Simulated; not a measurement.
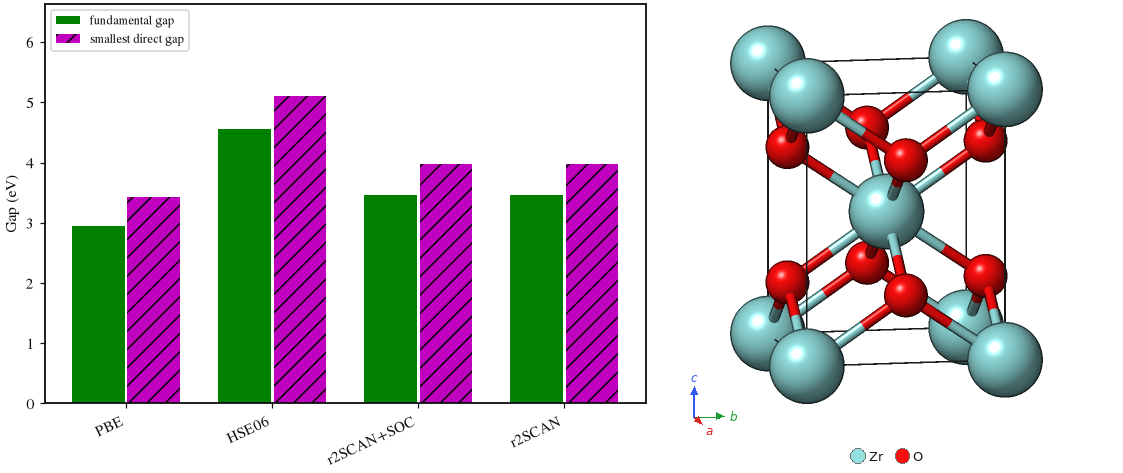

Gaps of ZrO2, space group I4/mmm, 3 atoms in the cell, fluorite type, uniaxial (z) strain −4.0%, at several levels of theory on one cell (plane waves and PAW; edges over the mesh and the special points).

How does the gap depend on the level, and does its kind change?

Answer. In rising order: PBE 2.94 eV, r2SCAN 3.47 eV, r2SCAN+SOC 3.47 eV and HSE06 4.56 eV. It is indirect at every level.

Cost: 4 timed runs behind this took 0.9 to 21 s of wall time each, on 2 threads of AMD EPYC 7R13 (Zen 3), plus one NVIDIA H100 GPU for 2 of the runs. Shared hosts; development build.
